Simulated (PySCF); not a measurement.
Run report: C$_{7}$H$_{8}$FN, spin–spin coupling calculation

The run: spin–spin coupling calculation of C$_{7}$H$_{8}$FN. Method and program: BP86/LANL2DZ indirect spin-spin coupling, non-relativistic, gas phase (PySCF 2.14.0).

Some settings of this run were made unusual or wrong on purpose. The geometry comes from this level: GFN2-xTB. Figures and captions count atoms from 1; the log counts them from 0 in places.

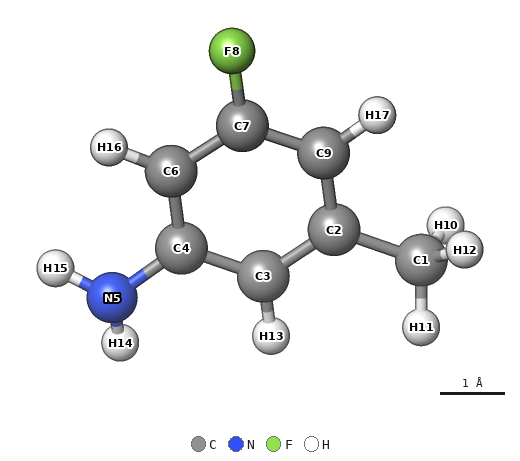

The structure as given in the input (ball-and-stick view, seen at a tilt; atoms are numbered from 1 in the order of the input).

Input
```
{"job": {"kind": "j", "xc": "BP86", "basis": "LANL2DZ", "scf": {"max_cycle": 68}}, "charge": 0, "multiplicity": 1}
C      2.519979    -0.104760     0.033266
C      1.043675     0.152677     0.030320
C      0.140894    -0.895887     0.064043
C     -1.237382    -0.672812     0.042918
N     -2.119281    -1.724122     0.151394
C     -1.709279     0.637755    -0.019426
C     -0.794607     1.669335    -0.052705
F     -1.258441     2.939629    -0.115959
C      0.569509     1.459140    -0.028937
H      2.920176     0.015201    -0.973628
H      2.740295    -1.114043     0.370987
H      3.031356     0.603206     0.681537
H      0.503140    -1.913002     0.111468
H     -1.766048    -2.638616    -0.076159
H     -3.068906    -1.549820    -0.132724
H     -2.766861     0.849173    -0.038775
H      1.244783     2.298975    -0.057531
```

The first line tells a small driver script what to run in PySCF; the rest is the geometry in Å.

Hardware: 1 CPU thread, shared host.

Command:
```bash
OMP_NUM_THREADS=1 python <driver script> task.json out
```

What the program printed
```
final grid: 144032 points
cycle   1  E = -425.9969368419  dE =  1.414e+00  |g| = 6.806e-01  |ddm| = 5.465e+00
cycle   2  E = -425.8444353220  dE =  1.525e-01  |g| = 1.073e+00  |ddm| = 1.933e+00
cycle   3  E = -426.1080942482  dE = -2.637e-01  |g| = 1.695e-01  |ddm| = 1.191e+00
cycle   4  E = -426.1163377591  dE = -8.244e-03  |g| = 4.216e-02  |ddm| = 2.790e-01
cycle   5  E = -426.1167689532  dE = -4.312e-04  |g| = 2.194e-02  |ddm| = 8.328e-02
cycle   6  E = -426.1169083714  dE = -1.394e-04  |g| = 3.440e-03  |ddm| = 3.574e-02
cycle   7  E = -426.1169106602  dE = -2.289e-06  |g| = 1.617e-03  |ddm| = 5.957e-03
cycle   8  E = -426.1169112983  dE = -6.381e-07  |g| = 3.850e-04  |ddm| = 2.469e-03
cycle   9  E = -426.1169113389  dE = -4.051e-08  |g| = 1.090e-04  |ddm| = 6.053e-04
cycle  10  E = -426.1169113416  dE = -2.755e-09  |g| = 6.438e-05  |ddm| = 2.444e-04
cycle  11  E = -426.1169113428  dE = -1.174e-09  |g| = 1.735e-05  |ddm| = 9.515e-05
cycle  12  E = -426.1169113428  dE = -4.911e-11  |g| = 9.015e-06  |ddm| = 2.832e-05
converged SCF energy = -426.1169113428

Indirect spin-spin couplings (Hz)
  i      j    bonds     total        FC       PSO       DSO        SD
  0 C    7 F    4      1.641     1.275     0.389    -0.205     0.182
  0 C    9 H    1    138.240   136.709     0.754     0.776         -
  0 C   10 H    1    138.467   136.854     0.832     0.781         -
  0 C   11 H    1    139.384   137.817     0.790     0.777         -
  0 C   12 H    3      5.411     5.401    -0.062     0.072         -
  0 C   16 H    3      5.330     5.304    -0.044     0.069         -
  1 C    7 F    3      6.988     6.561     1.162    -0.265    -0.470
  1 C    9 H    2     -6.835    -6.863     0.025     0.003         -
  1 C   10 H    2     -5.055    -4.857    -0.165    -0.033         -
  1 C   11 H    2     -5.796    -5.682    -0.096    -0.018         -
  1 C   12 H    2     -0.478     0.852    -1.164    -0.166         -
  1 C   13 H    4     -0.273    -0.159     0.104    -0.218         -
  1 C   14 H    4      1.046     1.302     0.103    -0.359         -
  1 C   15 H    4     -0.918    -0.687     0.145    -0.376         -
  1 C   16 H    2     -0.935     0.322    -1.070    -0.186         -
  2 C    7 F    4      3.864     1.275    -0.892    -0.262     3.743
  2 C    9 H    3      2.924     3.141    -0.041    -0.176         -
  2 C   10 H    3      5.977     6.042    -0.247     0.182         -
  2 C   11 H    3      5.520     5.810     0.043    -0.333         -
  2 C   12 H    1    168.641   166.896     0.550     1.195         -
  2 C   13 H    3      2.821     3.106    -0.405     0.120         -
  2 C   14 H    3      6.991     7.509     0.044    -0.561         -
  2 C   15 H    3      4.421     4.766     0.110    -0.455         -
  2 C   16 H    3      5.767     6.169     0.053    -0.455         -
  3 C    7 F    3      7.791     7.833     0.765    -0.246    -0.561
  3 C    9 H    4     -1.536    -1.402     0.063    -0.197         -
  3 C   10 H    4     -0.205    -0.143     0.091    -0.153         -
  3 C   12 H    2     -0.294     0.812    -0.987    -0.118         -
  3 C   13 H    2      0.533     1.580    -0.652    -0.395         -
  3 C   14 H    2      0.233     1.287    -0.660    -0.394         -
  3 C   15 H    2     -2.000    -0.880    -0.967    -0.153         -
  3 C   16 H    4     -1.097    -0.897     0.155    -0.355         -
  4 N    7 F    4     -0.465    -0.183    -0.439     0.092     0.066
  4 N    9 H    5      0.169     0.126    -0.037     0.080         -
  4 N   12 H    3     -2.568    -2.611     0.067    -0.024         -
  4 N   13 H    1    -87.116   -84.597    -2.139    -0.379         -
  4 N   14 H    1    -86.960   -84.441    -2.140    -0.379         -
  4 N   15 H    3     -2.637    -2.693     0.072    -0.017         -
  4 N   16 H    5      0.270     0.170    -0.039     0.138         -
  5 C    7 F    2     18.819    31.266   -15.469    -0.024     3.046
  5 C    9 H    5      1.783     1.927     0.066    -0.210         -
  5 C   11 H    5      0.753     0.914     0.068    -0.228         -
  5 C   12 H    3      4.825     5.160     0.114    -0.449         -
  5 C   13 H    3      7.275     7.783     0.049    -0.557         -
  5 C   14 H    3      2.926     3.174    -0.384     0.135         -
  5 C   15 H    1    171.601   169.783     0.604     1.214         -
  5 C   16 H    3      3.502     3.872     0.098    -0.468         -
  6 C    7 F    1   -303.752  -308.231    -4.131     1.191     7.419
  6 C    9 H    4     -1.816    -1.751     0.095    -0.160         -
  6 C   10 H    4      1.551     1.685     0.119    -0.253         -
  6 C   11 H    4     -0.742    -0.712     0.118    -0.148         -
  6 C   12 H    4     -1.512    -1.376     0.199    -0.335         -
  6 C   13 H    4      1.921     2.119     0.135    -0.333         -
  6 C   15 H    2     -5.264    -4.101    -1.046    -0.117         -
  6 C   16 H    2     -4.432    -3.321    -0.995    -0.116         -
  7 F    8 C    2     15.295    27.782   -15.230    -0.031     2.774
  7 F    9 H    5     -1.369    -1.040     0.354    -0.646    -0.037
  7 F   10 H    5      0.633     0.979     0.560    -0.973     0.066
  7 F   11 H    5     -0.718    -0.472     0.353    -0.530    -0.068
  7 F   12 H    5     -0.702     0.345     0.401    -1.336    -0.112
  7 F   13 H    5      0.847     1.262     0.660    -1.163     0.088
  7 F   15 H    3      8.153    12.068    -3.028     0.170    -1.057
  7 F   16 H    3      7.809    11.584    -2.898     0.153    -1.029
  8 C    9 H    3      2.571     2.698    -0.098    -0.029         -
  8 C   10 H    3      7.126     7.437     0.074    -0.385         -
  8 C   11 H    3      4.593     4.649    -0.189     0.133         -
  8 C   12 H    3      5.667     6.072     0.044    -0.448         -
  8 C   13 H    5     -0.232    -0.024     0.080    -0.288         -
  8 C   14 H    5     -0.296    -0.071     0.068    -0.292         -
  8 C   15 H    3      3.100     3.481     0.087    -0.469         -
  8 C   16 H    1    175.928   174.243     0.491     1.194         -
  9 H   10 H    2    -16.465   -15.018     0.916    -2.362         -
  9 H   11 H    2    -18.175   -16.831     0.977    -2.321         -
  9 H   12 H    4     -1.626    -1.234     0.138    -0.530         -
  9 H   13 H    6     -0.349    -0.037     0.175    -0.487         -
  9 H   14 H    6     -0.715    -0.084     0.302    -0.933         -
  9 H   15 H    6     -1.635    -0.912     0.353    -1.076         -
  9 H   16 H    4     -1.038    -1.129    -0.103     0.194         -
 10 H   11 H    2    -14.863   -13.276     0.826    -2.414         -
 10 H   12 H    4      0.585    -0.556    -0.711     1.852         -
 10 H   14 H    6     -0.636     0.011     0.313    -0.960         -
 10 H   15 H    6     -0.853    -0.104     0.382    -1.131         -
 10 H   16 H    4     -0.867     0.140     0.497    -1.504         -
 11 H   12 H    4     -1.333    -0.474     0.393    -1.252         -
 11 H   13 H    6     -0.526    -0.015     0.283    -0.794         -
 11 H   14 H    6     -0.600     0.107     0.352    -1.059         -
 11 H   15 H    6     -1.175    -0.427     0.366    -1.114         -
 12 H   13 H    4      0.973    -0.191    -0.720     1.885         -
 12 H   14 H    4     -1.396     0.149     0.495    -2.040         -
 12 H   15 H    4      0.277     1.580     0.552    -1.855         -
 12 H   16 H    4     -0.420     0.872     0.533    -1.825         -
 13 H   14 H    2     -2.682     0.250     2.173    -5.105         -
 13 H   15 H    4     -1.307     0.219     0.505    -2.031         -
 13 H   16 H    6     -0.857     0.013     0.406    -1.277         -
 14 H   15 H    4      0.951    -0.195    -0.661     1.807         -
 14 H   16 H    6     -0.835     0.049     0.400    -1.284         -
 15 H   16 H    4      0.571     1.944     0.518    -1.890         -
```

Outcome

```json
{"quantity": "outcome", "value": "converged"}
{"quantity": "total energy", "value": "−426.116911 hartree"}
{"quantity": "HOMO", "value": "−4.90 eV"}
{"quantity": "LUMO", "value": "−0.70 eV"}
{"quantity": "dipole moment", "value": "3.33 D"}
{"quantity": "wall time", "value": "17 s"}
{"quantity": "peak memory", "value": "0.49 GiB"}
```

Diagnosis

Some settings of this run were drawn to be unusual or wrong. It converged; results that depend on the unusual settings are not reference values.

Hardware used: one thread of Arm Neoverse V2. The machine was shared with other jobs.
